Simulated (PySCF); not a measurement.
# C3H9Ra (Ra(CH3)3-): the cost of one run

Program: PySCF 2.14.0. Level of theory: PBE0, Ra CRENBL with ECP78, C def2-SVP, H def2-SVP; scalar-relativistic core potentials, no spin–orbit coupling. These are calculated values, not measurements.

1 further run of the same task is left out (for a known fault of the program).

### Step 1. The system as given

13 atoms, charge -1, spin multiplicity 1.

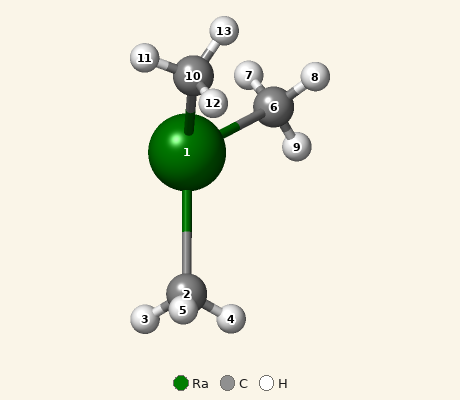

The geometry (radium dark green, carbon grey, hydrogen white); atoms are numbered from 1 in the order of the file.

Coordinates:

```tsv
atom	x (Å)	y (Å)	z (Å)
Ra1	0.00000	0.00000	-0.68097
C2	2.82986	-0.00448	0.00513
H3	3.49791	0.25062	-0.85142
H4	3.10093	0.73374	0.79325
H5	3.21839	-0.97819	0.38135
C6	-1.41105	2.45297	0.00513
H7	-1.96600	2.90397	-0.85142
H8	-2.18590	2.31862	0.79325
H9	-0.76206	3.27631	0.38135
C10	-1.41881	-2.44849	0.00513
H11	-1.53191	-3.15459	-0.85142
H12	-0.91503	-3.05235	0.79325
H13	-2.45633	-2.29811	0.38135
```

Formal oxidation states: Ra +2. An earlier session relaxed this geometry at PBE0, Ra CRENBL with ECP78, C def2-SVP, H def2-SVP (singlet, point group C3).

Its energy there is -143.516810 Eh.

### Step 2. One electron removed, multiplicity 2

run.py (the lines that set the calculation) reads:

```python
mol = gto.M(atom='''
Ra     0.00000     0.00000    -0.68097
C      2.82986    -0.00448     0.00513
H      3.49791     0.25062    -0.85142
H      3.10093     0.73374     0.79325
H      3.21839    -0.97819     0.38135
C     -1.41105     2.45297     0.00513
H     -1.96600     2.90397    -0.85142
H     -2.18590     2.31862     0.79325
H     -0.76206     3.27631     0.38135
C     -1.41881    -2.44849     0.00513
H     -1.53191    -3.15459    -0.85142
H     -0.91503    -3.05235     0.79325
H     -2.45633    -2.29811     0.38135''',
    basis={'Ra': 'CRENBL', 'C': 'def2-SVP', 'H': 'def2-SVP'},
    ecp={'Ra': 'CRENBL'},
    charge=0, spin=1)
mf = dft.UKS(mol, xc='PBE0')
mf.grids.atom_grid = (50, 194)
mf = mf.density_fit()  # fitting sets: Ra AutoAux, C def2-universal-JKFIT, H def2-universal-JKFIT
mf.conv_tol = 1e-08; mf.max_cycle = 55
mf.kernel(dm0)  # dm0: the density of the relaxed state
```

Started as:

```
OMP_NUM_THREADS=2 python run.py
```

**Question.** How long does this run take on 2 threads of Intel Xeon Platinum 8488C (Sapphire Rapids), shared host?

About 6.9 s.
